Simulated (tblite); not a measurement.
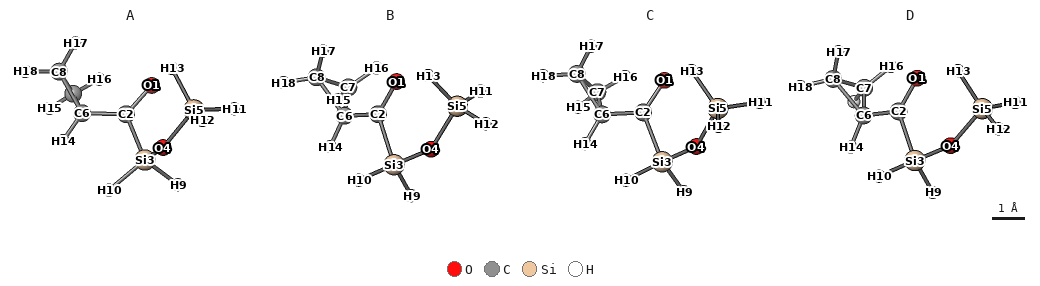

4 geometries from one relaxation of C4H10O2Si2, in shuffled order. Style: ball-and-stick. Shown from a free direction.

Computed with tblite, GFN2-xTB geometry optimisation, gas phase. 

> Order the frames from highest to lowest energy.

A, C, D, B. They are steps 0, 78, 131, 191, at +7.50 kcal/mol, +1.23 kcal/mol, +0.40 kcal/mol relative to the last. The largest moves after the best rigid fit, 1.12 Å, are those of H11 and H12. By element the largest moves are H 1.12 Å, O 1.04 Å, C 0.53 Å, Si 0.49 Å. Some distances before and after: Si3–O4 1.646 → 1.605 Å, Si3–H10 1.493 → 1.459 Å, C2–Si3 1.892 → 1.922 Å, O4–Si5 1.670 → 1.646 Å. Bond angles that change, for instance: C2–Si3–O4 115.8° → 103.6°, H9–Si3–H10 105.2° → 114.6°, O4–Si5–H12 108.4° → 99.8°. Among other motions, torsion angles change about C2–Si3 by about 55°, Si3–O4 by about 40°. The energy falls by 7.50 kcal/mol in 191 geometry steps. The run took 1.6 s on 1 thread of Arm Neoverse V1 (shared host).
